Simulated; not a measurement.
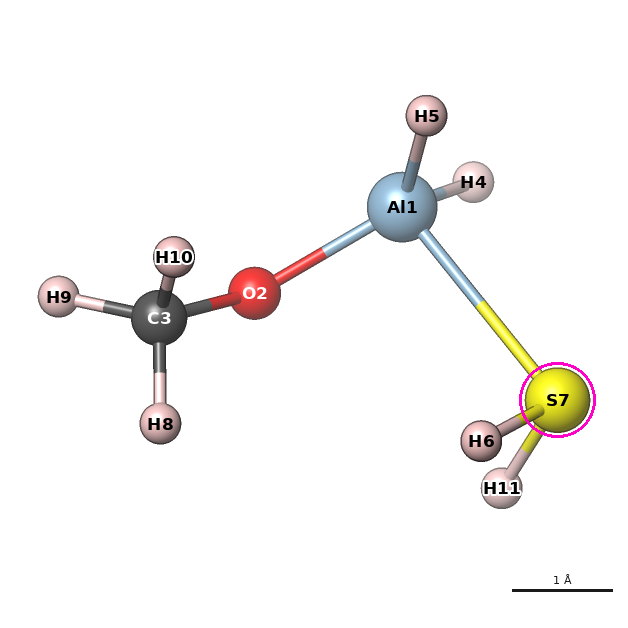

Orthographic view. Depth is shown by fading: the farther an atom, the more it takes the colour of the background. Computed geometry: PBE0-D4/def2-TZVP optimisation.

Name the neighbours of the circled atom.

Answer. The circled atom is S7; it is bonded to Al1, H6, H11.

Which atom is farthest from the viewer?

Answer. H4, 2.0 Å behind the mean position.

Of H6 and S7, which is nearer the viewer?

Answer. H6; the bond to S7 points away from the viewer, so it looks shorter than its 1.34 Å.

What is the shortest path along bonds from the circled atom to C3?

Answer. S7–Al1–O2–C3, 3 bonds; through space the two are 4.07 Å apart.

Cost: the PBE0-D4/def2-TZVP run behind this (11 atoms in its input) needed 43 s of wall time on 4 threads (processor not recorded). The program was a development build.
